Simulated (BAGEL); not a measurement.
# One shape, several levels: triplet C2F2

Aim: a comparison of 4 runs (UHF/STO-3G, ROHF/6-31G*, UHF/6-31G*, ROHF/cc-pVTZ) of triplet C2F2. 

The results are computed with BAGEL 1.2.2.

8 further runs of the same task are left out: 8 set aside as unsound or not needed.

**1. Starting point**

C2F2: 4 atoms, total charge 0, spin state triplet. SMILES of the parent species: `FC#CF`. Geometry: relaxed at PBE0-D4/def2-TZVP. That shape belongs to the parent species and isn't relaxed for this state.

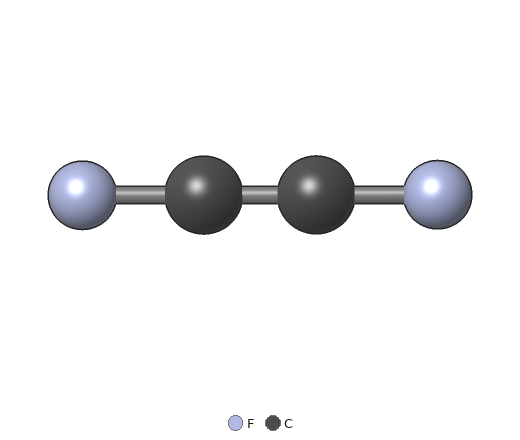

The structure, seen from a chosen angle (fluorine light blue, carbon dark grey).

**2. A single-point energy at UHF/STO-3G (density fitting with qzvpp-jkfit) (run 1)**

job.json

```json
{ "bagel" : [

{
  "title" : "molecule",
  "basis" : "sto-3g",
  "df_basis" : "qzvpp-jkfit",
  "angstrom" : "true",
  "geometry" : [
    { "atom" : "F", "xyz" : [   -0.136400,    0.128000,    1.852800 ] },
    { "atom" : "C", "xyz" : [   -0.033700,    0.030200,    0.583200 ] },
    { "atom" : "C", "xyz" : [    0.061400,   -0.060400,   -0.593400 ] },
    { "atom" : "F", "xyz" : [    0.164100,   -0.158200,   -1.863000 ] }
  ]
},
{
  "title" : "uhf",
  "nopen" : 2
},
{
  "title" : "print",
  "file" : "orbitals.molden",
  "orbitals" : "true"
}

]}
```

The run is started by

```bash
$ BAGEL_NUM_THREADS=1 BAGEL job.json > job.out
```

The log of the run:

```text
* using 1 threads per process

  ===============================================================
  ===============================================================

  *** Geometry ***

  { "atom" : "F", "xyz" : [     -0.257759,      0.241885,      3.501285 ] },
  { "atom" : "C", "xyz" : [     -0.063684,      0.057070,      1.102088 ] },
  { "atom" : "C", "xyz" : [      0.116029,     -0.114139,     -1.121363 ] },
  { "atom" : "F", "xyz" : [      0.310104,     -0.298955,     -3.520560 ] },

  Number of auxiliary basis functions:      304

  Since a DF basis is specified, we compute 2- and 3-index integrals:
    o Being stored without compression. Storage requirement is 0.001 GB

  Number of basis functions:       20
  Number of electrons      :       30

    * METHOD: MOLECULE                             0.05

  *** Open-shell HF ***

  === Nuclear Repulsion ===
    95.5109969519

      * DIIS with orbital gradients will be used.

  === UHF iteration (sto-3g) ===
      0       -270.36522889          0.03527203           0.01
      1       -270.40657291          0.01361603           0.01
      2       -270.41259068          0.00549573           0.01
      3       -270.41362000          0.00085154           0.01
      4       -270.41379868          0.00026865           0.01
      5       -270.41382120          0.00002902           0.01
      6       -270.41382140          0.00001089           0.01
      7       -270.41382142          0.00000563           0.00
      8       -270.41382143          0.00000212           0.01
      9       -270.41382143          0.00000044           0.01
     10       -270.41382143          0.00000007           0.01
     11       -270.41382143          0.00000001           0.01
     12       -270.41382143          0.00000000           0.01
    * SCF iteration converged.

    * S^2 (UHF) is 2.0146

    * Permanent dipole moment:
           (   -0.000000,    -0.000000,    -0.000000) a.u.

    * METHOD: UHF                                  0.10

    * METHOD: PRINT                                0.00

  ===============================================================
```

Wall time 0.34 s (1 thread of AMD EPYC 7B13 (Zen 3), shared host).

**3. A single-point energy at ROHF/6-31G(d) (density fitting with qzvpp-jkfit, spherical functions) (run 2)**

input.json

```json
{ "bagel": [

{
  "title": "molecule",
  "basis": "6-31gs.json",
  "df_basis": "qzvpp-jkfit",
  "angstrom": true,
  "geometry": [
    { "atom": "F", "xyz": [   -0.136400,    0.128000,    1.852800 ] },
    { "atom": "C", "xyz": [   -0.033700,    0.030200,    0.583200 ] },
    { "atom": "C", "xyz": [    0.061400,   -0.060400,   -0.593400 ] },
    { "atom": "F", "xyz": [    0.164100,   -0.158200,   -1.863000 ] }
  ]
},
{ "title": "rohf", "nopen": 2 },
{ "title": "print", "file": "orbitals.molden", "orbitals": true }

]}
```

The basis set 6-31G* is read from a file made from the Basis Set Exchange's data (not shown).

The run is started by

```bash
$ BAGEL_NUM_THREADS=1 BAGEL input.json > input.out
```

The log of the run:

```text
* using 1 threads per process

  ===============================================================
  ===============================================================

  *** Geometry ***

  { "atom" : "F", "xyz" : [     -0.257759,      0.241885,      3.501285 ] },
  { "atom" : "C", "xyz" : [     -0.063684,      0.057070,      1.102088 ] },
  { "atom" : "C", "xyz" : [      0.116029,     -0.114139,     -1.121363 ] },
  { "atom" : "F", "xyz" : [      0.310104,     -0.298955,     -3.520560 ] },

  Number of auxiliary basis functions:      304

  Since a DF basis is specified, we compute 2- and 3-index integrals:
    o Being stored without compression. Storage requirement is 0.008 GB

  Number of basis functions:       56
  Number of electrons      :       30

    * METHOD: MOLECULE                             0.07

  *** Open-shell HF ***

  === Nuclear Repulsion ===
    95.5109969519

      * DIIS with orbital gradients will be used.

  === ROHF iteration (6-31gs.json) ===
      0       -274.07337178          0.04382549           0.03
      1       -274.13434289          0.03141259           0.03
      2       -274.16154434          0.02179895           0.03
      3       -274.18649918          0.00110956           0.03
      4       -274.18666438          0.00023130           0.03
      5       -274.18670750          0.00008966           0.03
      6       -274.18671206          0.00001817           0.03
      7       -274.18671547          0.00000265           0.03
      8       -274.18671556          0.00000090           0.03
      9       -274.18671560          0.00000038           0.03
     10       -274.18671559          0.00000009           0.03
     11       -274.18671559          0.00000003           0.03
     12       -274.18671559          0.00000001           0.03
     13       -274.18671560          0.00000000           0.03
    * SCF iteration converged.

    * S^2 (ROHF) is 2.0000

    * Permanent dipole moment:
           (   -0.000000,    -0.000000,     0.000000) a.u.

    * METHOD: ROHF                                 0.44

    * METHOD: PRINT                                0.01

  ===============================================================
```

Wall time 0.72 s (1 thread of AMD EPYC 7B13 (Zen 3), shared host).

**4. The energy at UHF/6-31G(d) (density fitting with qzvpp-jkfit, spherical functions) (run 3)**

input.json

```json
{ "bagel" : [

{
  "title" : "molecule",
  "basis" : "6-31gs.json",
  "df_basis" : "qzvpp-jkfit",
  "angstrom" : "true",
  "geometry" : [
    { "atom" : "F", "xyz" : [   -0.136400,    0.128000,    1.852800 ] },
    { "atom" : "C", "xyz" : [   -0.033700,    0.030200,    0.583200 ] },
    { "atom" : "C", "xyz" : [    0.061400,   -0.060400,   -0.593400 ] },
    { "atom" : "F", "xyz" : [    0.164100,   -0.158200,   -1.863000 ] }
  ]
},
{
  "title" : "uhf",
  "nopen" : 2
},
{
  "title" : "print",
  "file" : "orbitals.molden",
  "orbitals" : "true"
}

]}
```

The basis set 6-31G* is read from a file made from the Basis Set Exchange's data (not shown).

The run is started by

```bash
$ BAGEL_NUM_THREADS=1 BAGEL input.json > input.out
```

The log of the run:

```text
* using 1 threads per process

  ===============================================================
  ===============================================================

  *** Geometry ***

  { "atom" : "F", "xyz" : [     -0.257759,      0.241885,      3.501285 ] },
  { "atom" : "C", "xyz" : [     -0.063684,      0.057070,      1.102088 ] },
  { "atom" : "C", "xyz" : [      0.116029,     -0.114139,     -1.121363 ] },
  { "atom" : "F", "xyz" : [      0.310104,     -0.298955,     -3.520560 ] },

  Number of auxiliary basis functions:      304

  Since a DF basis is specified, we compute 2- and 3-index integrals:
    o Being stored without compression. Storage requirement is 0.008 GB

  Number of basis functions:       56
  Number of electrons      :       30

    * METHOD: MOLECULE                             0.07

  *** Open-shell HF ***

  === Nuclear Repulsion ===
    95.5109969519

      * DIIS with orbital gradients will be used.

  === UHF iteration (6-31gs.json) ===
      0       -274.07337178          0.04382549           0.03
      1       -274.14215624          0.03099625           0.03
      2       -274.16999528          0.02133417           0.03
      3       -274.19368795          0.00095410           0.03
      4       -274.19391589          0.00024799           0.03
      5       -274.19393589          0.00011143           0.03
      6       -274.19394119          0.00002053           0.03
      7       -274.19394142          0.00000509           0.03
      8       -274.19394146          0.00000121           0.03
      9       -274.19394146          0.00000051           0.02
     10       -274.19394146          0.00000021           0.03
     11       -274.19394146          0.00000010           0.03
     12       -274.19394146          0.00000003           0.03
     13       -274.19394146          0.00000001           0.03
    * SCF iteration converged.

    * S^2 (UHF) is 2.0141

    * Permanent dipole moment:
           (   -0.000000,    -0.000000,     0.000000) a.u.

    * METHOD: UHF                                  0.43

    * METHOD: PRINT                                0.01

  ===============================================================
```

Wall time 0.71 s (1 thread of AMD EPYC 7B13 (Zen 3), shared host).

**5. A single-point energy at ROHF/cc-pVTZ (density fitting with qzvpp-jkfit) (run 4)**

input.json

```json
{ "bagel": [

{
  "title": "molecule",
  "basis": "cc-pvtz.json",
  "df_basis": "qzvpp-jkfit",
  "angstrom": true,
  "geometry": [
    { "atom": "F", "xyz": [      -0.136400,       0.128000,       1.852800 ] },
    { "atom": "C", "xyz": [      -0.033700,       0.030200,       0.583200 ] },
    { "atom": "C", "xyz": [       0.061400,      -0.060400,      -0.593400 ] },
    { "atom": "F", "xyz": [       0.164100,      -0.158200,      -1.863000 ] }
  ]
},

{
  "title": "rohf",
  "nopen": 2
},

{
  "title": "print",
  "file": "orbitals.molden",
  "orbitals": true
}

]}
```

The basis set cc-pVTZ is read from a file made from the Basis Set Exchange's data (not shown).

The run is started by

```bash
$ BAGEL_NUM_THREADS=1 BAGEL input.json > input.out
```

The log of the run:

```text
* using 1 threads per process

  ===============================================================
  ===============================================================

  *** Geometry ***

  { "atom" : "F", "xyz" : [     -0.257759,      0.241885,      3.501285 ] },
  { "atom" : "C", "xyz" : [     -0.063684,      0.057070,      1.102088 ] },
  { "atom" : "C", "xyz" : [      0.116029,     -0.114139,     -1.121363 ] },
  { "atom" : "F", "xyz" : [      0.310104,     -0.298955,     -3.520560 ] },

  Number of auxiliary basis functions:      304

  Since a DF basis is specified, we compute 2- and 3-index integrals:
    o Being stored without compression. Storage requirement is 0.035 GB

  Number of basis functions:      120
  Number of electrons      :       30

    * METHOD: MOLECULE                             0.14

  *** Open-shell HF ***

  === Nuclear Repulsion ===
    95.5109969519

      * DIIS with orbital gradients will be used.

  === ROHF iteration (cc-pvtz.json) ===
      0       -274.09935750          0.03317938           0.08
      1       -274.19330365          0.02762621           0.08
      2       -274.24654366          0.01894375           0.08
      3       -274.30425184          0.00103575           0.08
      4       -274.30460713          0.00023755           0.08
      5       -274.30468532          0.00007630           0.09
      6       -274.30469646          0.00001660           0.08
      7       -274.30469947          0.00000374           0.08
      8       -274.30469935          0.00000105           0.08
      9       -274.30469937          0.00000035           0.08
     10       -274.30469933          0.00000012           0.08
     11       -274.30469933          0.00000005           0.09
     12       -274.30469933          0.00000001           0.09
     13       -274.30469933          0.00000000           0.09
    * SCF iteration converged.

    * S^2 (ROHF) is 2.0000

    * Permanent dipole moment:
           (   -0.000000,     0.000000,     0.000000) a.u.

    * METHOD: ROHF                                 1.28

    * METHOD: PRINT                                0.06

  ===============================================================
```

Run time: 1.7 s. Hardware: 1 thread of AMD EPYC 7B13 (Zen 3), shared host; peak memory 0.1 GiB.

**6. The series**

```
run                                                                level  energy (Eh)  dipole moment (D)   ⟨S²⟩  wall time
  1                        UHF/STO-3G (density fitting with qzvpp-jkfit)  -270.413821               0.00  2.015     0.34 s
  2  ROHF/6-31G* (density fitting with qzvpp-jkfit, spherical functions)  -274.186716               0.00  2.000     0.72 s
  3   UHF/6-31G* (density fitting with qzvpp-jkfit, spherical functions)  -274.193941               0.00  2.014     0.71 s
  4                      ROHF/cc-pVTZ (density fitting with qzvpp-jkfit)  -274.304699               0.00  2.000      1.7 s
```

**7. Results**

| quantity | value |
| --- | --- |
| run 4: total energy | -274.30470 Eh |
| run 4: dipole moment | 0.00 D |
| run 4: ⟨S²⟩ | 2.000 |

What this shows: In run 1 the basis is minimal, so the values are rough. All runs together took 3.5 s, the longest 1.7 s.
